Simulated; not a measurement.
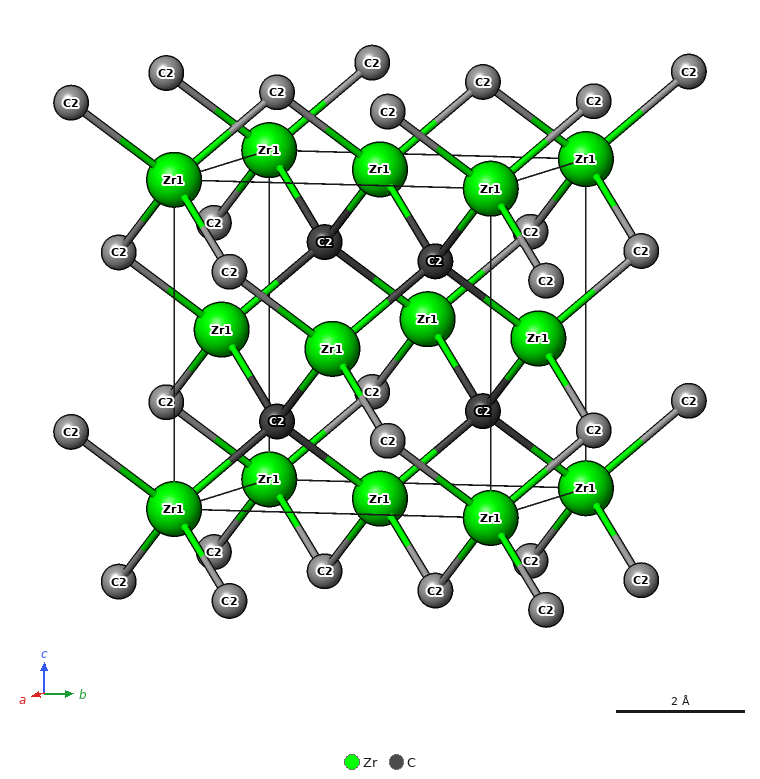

The input geometry (ball-and-stick view of the cell 4 times as large as that of the calculation, set on its symmetry axes, seen at an oblique angle; neighbours outside the cell are drawn fainter; atoms are numbered from 1 in the order of the input). Near neighbours in the crystal (not all of them lie inside the picture): Zr has 4 C at 2.25 Å; C has 4 Zr at 2.25 Å.

Field-gradient calculation, with input and output: ZrC

The run: field-gradient calculation of ZrC (2 atoms in the cell). Method and program: DFT, PBE, all-electron PAW with datasets made for the crystal, scalar-relativistic, no spin polarisation.

Its volume is 1.06 times that of the source entry. It belongs to a series of runs on one base structure; here: volume scaled by 1.06, crystal datasets. Figures and captions count atoms from 1; the log counts them from 0 in places.

### Input file
```yaml
crystal:
  lattice:
    - [0.0, 2.5950969525, 2.5950969525]
    - [2.5950969525, 0.0, 2.5950969525]
    - [2.5950969525, 2.5950969525, 0.0]
  atoms:
    - { symbol: Zr, position: [0.0, 0.0, 0.0] }
    - { symbol: C, position: [0.25, 0.25, 0.25] }
kpoints:
  mp_grid: { grid: [11, 11, 11] }
scf:
  occupations: { method: fermi_dirac, width: 0.03 }
hamiltonian:
  xc: pbe
  pseudopotentials: { kind: all_electron, datasets: crystal }
output:
  forces: true
  stress: true
  eigenvalues: true
  efg: { contact_densities: true }
```

Run as:
```bash
dft run input.yaml --threads 1 --pin off --max-ram 2048MiB --backend cpu --events-out ev --progress --plain --runs-dir out
```

### Output
```
hamiltonian.pseudopotentials.datasets: crystal makes datasets for this crystal and solves the spheres of its atoms anew in each pass: cutoff 300.0 eV, the density's 1200.0 eV; recipe ed9969cf69be.33, for an error of 0.50 meV an atom under PBE, 1.0 meV for the cell; an energy difference from a run of another recipe may be off by several times the error for the cell, under r2SCAN by more, where some 0.1 meV an atom stays at smaller errors; C in spheres of 1.000 Å, 4 of its electrons in bands; Zr in spheres of 1.238 Å, 12 of its electrons in bands
Zr: output.efg is read without spin–orbit coupling, which moves field gradients at and beside such atoms by some per cent and up to a factor of two; PAW files take it under magnetization.noncollinear and magnetization.spin_orbit
Engine: dft, x86_64-unknown-linux-gnu
Pseudopotentials: kind: all_electron
Pseudopotential: Zr, paw, valence charge 12, recommended cutoff 300 eV (normal), crystal/all_electron/pbe/scalar/gaussian/Zr, Koelling and Harmon's equation, gaussian nucleus
Pseudopotential: C, paw, valence charge 4, recommended cutoff 300 eV (normal), crystal/all_electron/pbe/scalar/gaussian/C, Koelling and Harmon's equation, gaussian nucleus
Functional definition: PBE
  parameter kappa = 0.804
  parameter beta = 0.06672455060314922
  exchange = pbe_x(kappa = kappa, mu = beta*pi^2/3)
  correlation = pbe_c(beta = beta)
Crystal: 2 atoms, lattice volume = 34.954 Å³
Basis set: ecut = 300 eV, 411 PW (Γ), exchange–correlation on 48×48×48 points (8 copies of the dense FFT grid, shifted against one another)
Bands: 12, of which v1, the nominal top of the filled ones, is band 8 counted from 1 (7 counted from 0)
Symmetry: 24 space group operations
Space group: F-43m (ITA 216), of the structure as read, at distance tolerance 3.3e-5 Å
k-points: 56 of 1331 (time reversal used)
Non-local potential: Zr, projectors of the file, l = 0: 2, l = 1: 2, l = 2: 1
Non-local potential: C, projectors of the file, l = 0: 1, l = 1: 2
PAW form: soft (Blöchl's): semilocal exchange-correlation on the pseudo side does not see the compensation charge
PAW one-centre angular grid: Zr, 590 points (default); XC on its mesh's 1857 points in the sphere
PAW one-centre angular grid: C, 110 points (default); XC on its mesh's 1969 points in the sphere
Initial density: superposition of atomic densities (neutral atoms: chi_scale 0, normalization atom)
Initial wavefunctions: pseudopotential atomic-orbital guess
Functional: x = pbe(κ = 0.804, μ = 0.2195149727645171), c = pbe(β = 0.06672455060314922)
iter 1 solved again at ethr=9.11e-2 eV; its pass at ethr=1.00e-1 eV (dr2=1.46e1 eV) is discarded
SCF iter   1: F=—  HF=-98967.402844 eV  |F-HF|=—  |Δ(HF+E_count)|=         —  Δρ=1.61e-1  dr2=1.43e1  ethr=9.11e-2  ⟨swp⟩=2.0  Hψ=3447  notcnv=0
preconditioner: auto → none  [insulator: Δε(μ)=2.952 eV  Ē_g=9.003 eV  σ=0.030 eV  W_gap=1.00  n_scr=8 (ndim 8)  ℏωp=17.8 eV  f_vac=0.000  D(μ)=0.00/eV (n_scr^D=0)  ε∞_Penn≈4.9]
SCF iter   2: F=—  HF=-98966.760294 eV  |F-HF|=—  |Δ(HF+E_count)|=   6.43e-1  Δρ=1.54e-1  dr2=1.17e1  ethr=8.91e-2  ⟨swp⟩=4.1  Hψ=1930  notcnv=0
iter 3 solved again at ethr=1.04e-3 eV; its pass at ethr=7.31e-2 eV (dr2=1.67e-1 eV) is discarded
SCF iter   3: F=—  HF=-98964.405323 eV  |F-HF|=—  |Δ(HF+E_count)|=    2.35e0  Δρ=2.25e-2  dr2=1.70e-1  ethr=1.04e-3  ⟨swp⟩=3.4  Hψ=3189  notcnv=0
SCF iter   4: F=—  HF=-98964.424526 eV  |F-HF|=—  |Δ(HF+E_count)|=   1.92e-2  Δρ=1.04e-2  dr2=6.16e-2  ethr=1.04e-3  ⟨swp⟩=3.2  Hψ=1766  notcnv=0  defer=1
SCF iter   5: F=—  HF=-98964.410357 eV  |F-HF|=—  |Δ(HF+E_count)|=   1.42e-2  Δρ=4.89e-3  dr2=1.16e-2  ethr=3.85e-4  ⟨swp⟩=3.0  Hψ=1863  notcnv=0  defer=2
SCF iter   6: F=—  HF=-98964.408123 eV  |F-HF|=—  |Δ(HF+E_count)|=   2.23e-3  Δρ=1.55e-3  dr2=9.66e-4  ethr=7.25e-5  ⟨swp⟩=3.1  Hψ=1485  notcnv=0  defer=1
SCF iter   7: F=—  HF=-98964.409172 eV  |F-HF|=—  |Δ(HF+E_count)|=   1.05e-3  Δρ=5.47e-4  dr2=8.94e-5  ethr=6.04e-6  ⟨swp⟩=2.7  Hψ=1600  notcnv=0  defer=1
SCF iter   8: F=—  HF=-98964.409164 eV  |F-HF|=—  |Δ(HF+E_count)|=   8.93e-6  Δρ=9.09e-5  dr2=1.65e-6  ethr=5.59e-7  ⟨swp⟩=3.6  Hψ=1350  notcnv=0  defer=1
SCF iter   9: F=-98964.409164 eV  HF=-98964.409164 eV  |F-HF|=1.11e-8  |Δ(HF+E_count)|=   7.68e-7  Δρ=1.34e-5  dr2=5.73e-8  ethr=1.03e-8  ⟨swp⟩=3.0  Hψ=1336  notcnv=0
SCF 1 converged in 9 iterations: F = -98964.409159 eV  dr2 = 5.73e-8
  Residual-converged pass: ⟨swp⟩=4.9  Hψ=1972  notcnv=0  max |occ|·‖R‖ = 5.1e-6 eV (tolerance 5.3e-6 eV)  dr2=5.19e-8  dr2_onsite=2.63e-8  max |Δocc| = 2.3e-10
  greatest PAW one-centre occupation: 0.989 electrons in one spin orbital (limit 2), on the Zr atom at site 0 (counted from 0), in its partial waves of l = 0
```

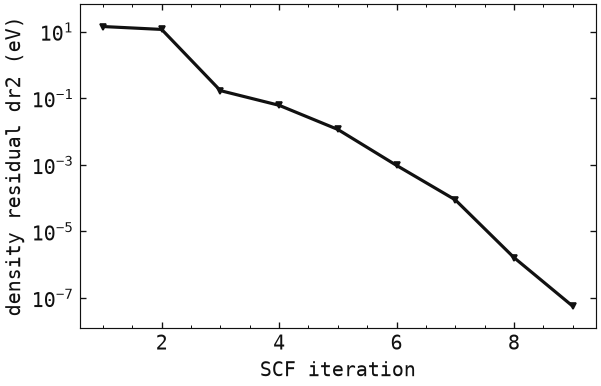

Convergence of the self-consistent field: density residual dr2 against the SCF iteration. The residual falls at every step.

```
SCF converged after 9 iterations
Free energy (F): -98964.409159 eV
Harris-Foulkes:  -98964.409159 eV  (|F-HF|=1.11e-8)
Internal energy: -98964.409154 eV  (E = F + TS)
E sigma→0 (E₀):  -98964.409157 eV
Entropy (-TS):   -0.000005 eV (-0.003 meV/atom)
Past the cutoff: the bands carry plane waves up to 1.75 times it, of which those up to 1.5 times it add -0.000303 eV an atom, each by itself; the spheres take 0.000247 eV an atom off the energy for waves past 1.75 times it
By the cutoff:   a pressure is off by up to 0.007 GPa (1.2 times the spheres' own share and the shells' term, over an atom's volume, and 0.004 GPa: a bound that held against runs at twice the plane waves)
Past the cutoffs: a stress includes 0.0012 GPa for waves and charges beyond them, in addition to the slope of what the spheres take
In the spheres:  the bands' charges fall short by 4.8e-7 e at most (sound up to 1e-3)
Fermi energy:    11.381550 eV
--- Per-component energies (eV) ---
  E_band       = -102.454683
  E_kinetic    = 327.829782
  E_local      = -670.692341  (includes V_loc(G=0)·N_el)
  E_nonlocal   = 38.806891
  E_hartree    = 293.621880
  E_xc         = -156.910575
  E_vxc        = -204.135628  (∫ρ·V_xc dr)
  E_paw        = -99347.454926  (= ΣΔE_a)
  E_vpaw       = -1856.306685  (= ΣTr[D̂ρ^β])
  E_ewald      = -1124.411858
  E_smearing   = -0.000005  (= −TS)
  E_closure    = 1674.801992  (closes the sum)
  Σ components = -98964.409159   (vs F -98964.409159, Δ=0.00e0)
  The terms above E_closure are by the made datasets' own strengths, without shells solved beside the bands.
--- Forces (eV/Å), atoms counted from 1 ---
  atom   1  Zr     0.00000000    -0.00000000     0.00000000
  atom   2  C     -0.00000000     0.00000000     0.00000000
  max |Σ_I F_I| component: 2.22e-16 eV/Å
--- Stress (GPa, compression-positive) ---
       -7.616262       0.000000      -0.000000
        0.000000      -7.616262       0.000000
       -0.000000       0.000000      -7.616262
  P = ⅓ Tr σ = -7.6163 GPa (-76.163 kbar)
--- PAW observables at the nuclei: V_zz in 10²¹ V/m², potentials from the cell's mean, atoms counted from 1 ---
  atom   1  Zr V_zz =    +0.000000   η = 0.0000   by run symmetry: forbidden
            electrostatic potential = -5924.156084 V   contact ρ = 490594.874782 e/Å³
  atom   2  C  V_zz =    +0.000000   η = 0.0000   by run symmetry: forbidden
            electrostatic potential = -419.157715 V   contact ρ = 869.986673 e/Å³
--- Band table (eV; the first three rows and the last of 56) ---
  k-point 0: bands = ["-37.0324", "-14.9451", "-14.9451", "-14.9451", "1.4795", "9.0354", "9.0354", "9.0354", "14.0547", "14.0547"]
  k-point 1: bands = ["-37.0301", "-14.9729", "-14.9490", "-14.9490", "1.5799", "8.8955", "9.0975", "9.0975", "13.9727", "13.9727"]
  k-point 2: bands = ["-37.0240", "-15.0467", "-14.9593", "-14.9593", "1.8453", "8.6389", "9.2537", "9.2537", "13.8431", "13.8431"]
  k-point 55: bands = ["-36.9945", "-15.2052", "-15.1400", "-15.0624", "3.0191", "8.6835", "9.8314", "11.0980", "11.6611", "14.0648"]
```

### Key numbers

- outcome: converged
- space group (tolerance 0.01 Å): F-43m (216)
- electrons in bands (core shells apart): 16
- free energy: −98964.4092 eV
- Fermi energy: 11.382 eV
- pressure: −7.62 GPa
- field gradient V_zz (10²¹ V/m²): zero at all sites
- largest force (length of the vector): under 0.001 eV/Å
- hardware: 1 thread of an x86-64 CPU, shared host
- wall time: 9.1 s
- peak memory: 0.44 GiB

### Remarks

Warnings of the run: the field gradients leave out spin–orbit coupling. The cell is under a tension of 7.6 GPa at this level, so it is not at its equilibrium volume.
